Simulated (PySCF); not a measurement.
## Excited-state calculation of C2H6OS

C2H6OS, computed with TDDFT PBE0/def2-TZVPD, vertical, gas phase, core orbitals frozen in the response (PySCF 2.14.0).

The geometry comes from this level: PBE0-D3(BJ)/def2-TZVP.

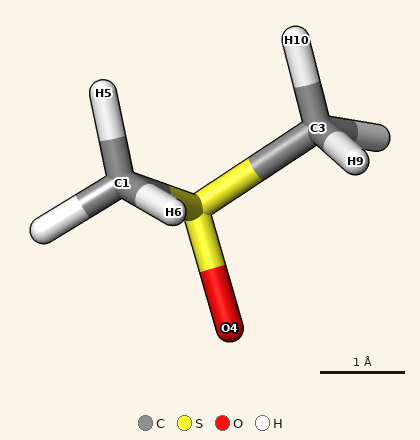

The structure (stick view, seen at a tilt; atoms are numbered from 1 in the order of the input). Bond lengths as drawn: C–H 1.09 Å, C–S 1.80 Å and O–S 1.48 Å.

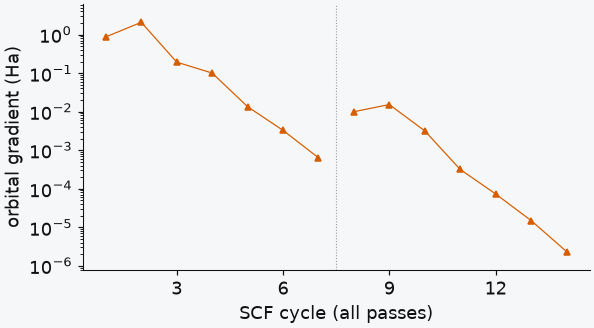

Convergence of the self-consistent field: orbital gradient against the SCF cycle. The dotted line marks the change from a coarse to the final integration grid. The first 7 cycles use a coarse grid, the final grid takes over at cycle 8, and the field converges after 14 cycles in all.

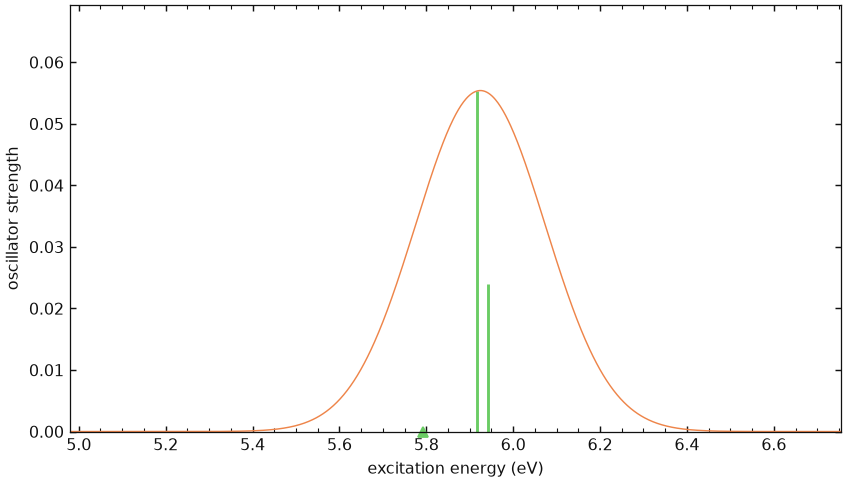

Computed excitations as sticks (degenerate states added up, dark ones marked on the axis), with a Gaussian envelope of 0.35 eV full width at half maximum, scaled to the tallest. Of the 3 states the lowest lies at 5.79 eV (f = 0.000); the strongest line is at 5.92 eV, or 210 nm (f = 0.055).

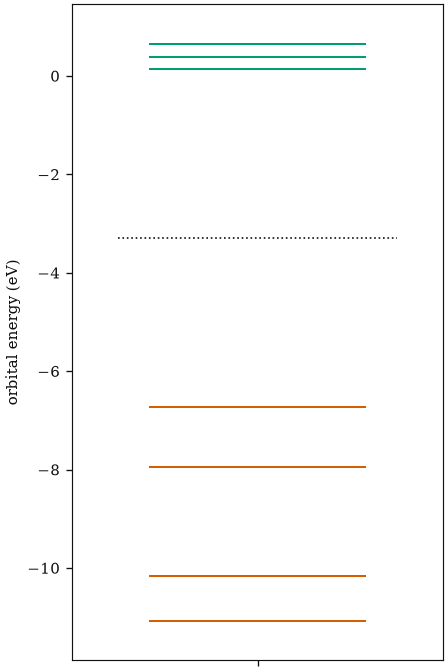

Orbital energies near the frontier; the dotted line parts filled from empty levels, and levels within 0.02 eV of each other stand side by side. Highest filled −6.72 eV, lowest empty 0.15 eV, 6.87 eV apart.

The input and output of the run follow.

Input
```
{"job": {"kind": "uv", "xc": "PBE0", "basis": "def2-TZVPD", "nstates": 3, "ntriplets": 0, "dynamic": true}, "charge": 0, "multiplicity": 1}
C     -1.518939     0.500688     0.254550
S      0.013912    -0.197564    -0.376377
C      1.030889     1.254548    -0.074368
O      0.446124    -1.228619     0.595709
H     -1.821687     1.351248    -0.358526
H     -1.374548     0.796073     1.295170
H     -2.271906    -0.284578     0.193421
H      2.048009     0.991222    -0.363251
H      0.998319     1.496800     0.989214
H      0.678957     2.090712    -0.680832
```

The first line tells a small driver script what to run in PySCF; the rest is the geometry in Å.

Log
```
coarse grid: 8608 points
cycle   1  E = -552.8246670193  dE =  5.674e-01  |g| = 8.723e-01  |ddm| = 2.521e+00
cycle   2  E = -552.0635305856  dE =  7.611e-01  |g| = 2.088e+00  |ddm| = 1.818e+00
cycle   3  E = -552.9653608911  dE = -9.018e-01  |g| = 1.934e-01  |ddm| = 1.435e+00
cycle   4  E = -552.9721858744  dE = -6.825e-03  |g| = 1.006e-01  |ddm| = 2.055e-01
cycle   5  E = -552.9745385923  dE = -2.353e-03  |g| = 1.349e-02  |ddm| = 8.114e-02
cycle   6  E = -552.9745836757  dE = -4.508e-05  |g| = 3.274e-03  |ddm| = 1.859e-02
cycle   7  E = -552.9745862933  dE = -2.618e-06  |g| = 6.366e-04  |ddm| = 4.580e-03
final grid: 77608 points
cycle   8  E = -552.9715136756  dE = -3.237e-05  |g| = 9.980e-03  |ddm| = 1.407e-01
cycle   9  E = -552.9714838973  dE =  2.978e-05  |g| = 1.531e-02  |ddm| = 1.721e-02
cycle  10  E = -552.9715322698  dE = -4.837e-05  |g| = 3.173e-03  |ddm| = 1.094e-02
cycle  11  E = -552.9715340702  dE = -1.800e-06  |g| = 3.167e-04  |ddm| = 1.888e-03
cycle  12  E = -552.9715340956  dE = -2.541e-08  |g| = 7.318e-05  |ddm| = 3.889e-04
cycle  13  E = -552.9715340969  dE = -1.305e-09  |g| = 1.495e-05  |ddm| = 1.167e-04
cycle  14  E = -552.9715340969  dE = -4.775e-11  |g| = 2.344e-06  |ddm| = 2.751e-05
converged SCF energy = -552.9715340969

Static polarisability (au): isotropic 52.938, principal 45.857 55.359 57.597

Singlet excitations
state   eV       nm        f      main configurations
  1   5.7923    214.1   0.00003   H->L+2 0.43, H->L 0.37, H->L+3 0.14
  2   5.9171    209.5   0.05540   H->L+1 0.94
  3   5.9420    208.7   0.02392   H->L 0.60, H->L+2 0.18, H->L+3 0.12
```

Results in brief

- outcome: converged
- total energy: −552.971534 hartree
- HOMO: −6.72 eV
- LUMO: 0.15 eV
- dipole moment: 4.00 D
- mean polarisability: 52.94 a.u.
- lowest excitation: 5.79 eV
- hardware: 4 threads of Arm Neoverse V2, 24 GiB of memory available, shared host
- wall time: 15 s (CPU time 16 s)
- peak memory: 0.83 GiB
